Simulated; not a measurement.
# Structure: 1T-HfTe₂, 1 layers

1T-HfTe₂, 1 layers; a = 3.970 Å in the plane. The picture shows the structure after relaxing the atoms with PBE with D3(BJ) dispersion.

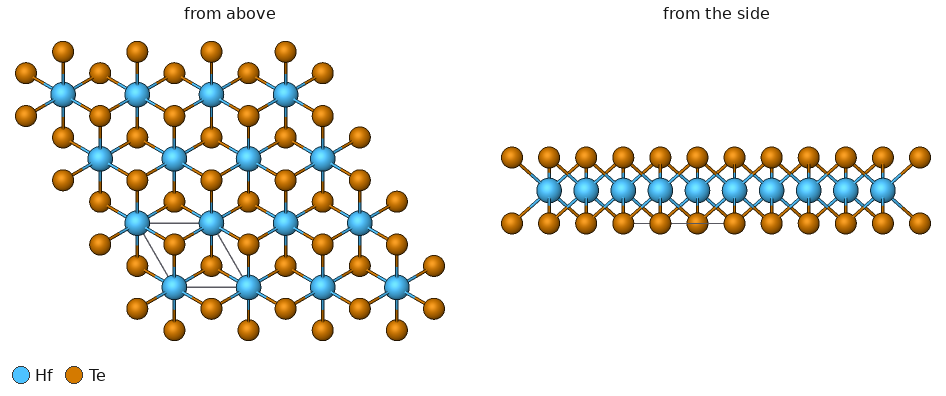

From bottom to top the planes hold Te, Hf, Te, and the layer measures 3.53 Å from the lowest to the highest nuclei. Each Hf has six Te neighbours, 2.89 Å away, at the corners of an octahedron. Seen from above, the upper and lower neighbours of Hf show at different places, turned by about 60°, which tells the octahedron from a prism.

Run time: 65 s on 2 threads of Arm Neoverse N1, shared host (relaxation of atoms, PBE-D3(BJ), HfTe2, 3 atoms, k-mesh 12×12×1, cutoff 420 eV).
